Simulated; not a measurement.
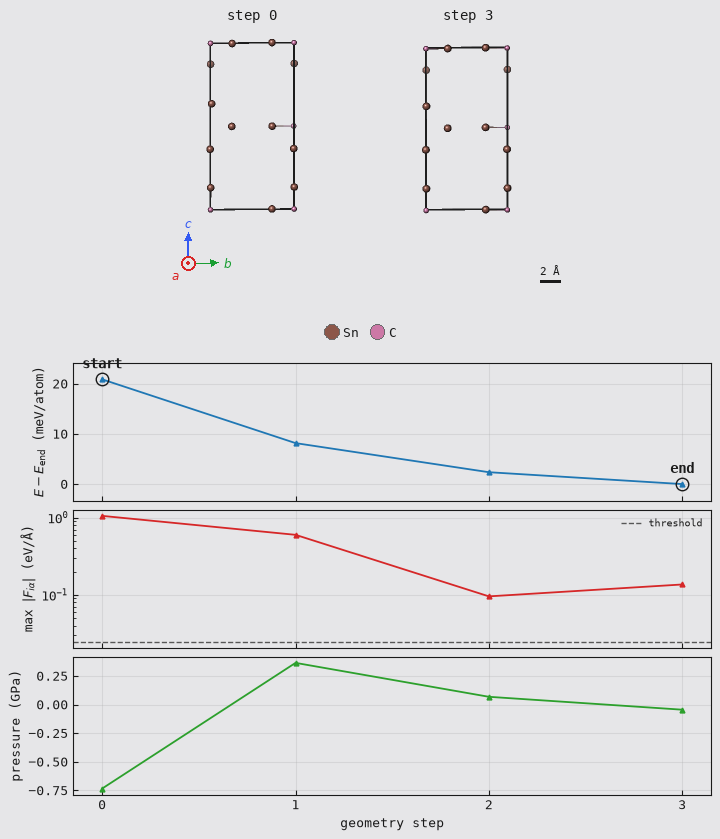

First and last geometry of a relaxation of crystalline Sn4C (a generated structure, set up in P1) (coarse preliminary run), with the history of the run. The picture is a ball-and-stick view of the cell of the calculation, seen along the a axis.

Method: DFT PBE, scalar-relativistic, plane waves, PAW. Set-up: plane-wave cutoff 420 eV; k-point mesh 6 × 4 × 2; occupations gaussian; smearing width 0.2 eV; no spin polarisation; cell and atoms relaxed; force threshold 0.025 eV/Å; at most 60 steps.

Did the run converge, and what did it change?

The run was cut off at its time limit before the relaxation converged, so the last structure is only a point on the way. After 3 geometry steps the energy has fallen by 20.9 meV per atom. The largest force component goes from 1.1 to 0.14 eV/Å. Pressure: −0.73 GPa at the start and −0.04 GPa at the end. The atom that moves furthest relative to the cell is a Sn atom (0.20 Å roughly along −c). By element the largest moves are Sn 0.20 Å, C 0.10 Å. The drawn cell changes as follows: a 3.522 → 3.474 Å (−1.4 %), b 8.419 → 8.174 Å (−2.9 %), c 16.734 → 16.278 Å (−2.7 %), α 89.5° → 89.6°, β 89.4° → 89.7°, γ 87.4° → 88.7°; the volume changes by −6.8 %. Some distances before and after: C–Sn 2.318 → 2.192 Å, C–Sn 2.267 → 2.187 Å, C–Sn 2.096 → 2.174 Å, C–Sn 2.228 → 2.185 Å. Among the angles between lasting bonds that change: Sn–C–Sn 85.3° → 89.4°, Sn–C–Sn 174.3° → 177.8°, Sn–C–Sn 94.2° → 90.8°. The space group stays P1 (No. 1).

Run time: the PBE cell relaxation behind this (10 atoms in its input) was stopped at its time limit after 9.4 min of wall time on one thread of AMD EPYC 7R43 (Zen 3), with a peak memory of 1.1 GiB. Launch command: `dft run input.yaml --threads 1 --pin off --max-ram 2560MiB --backend cpu --events-out ev --progress --plain --runs-dir out`. The host was shared with other jobs. The program was a development build.
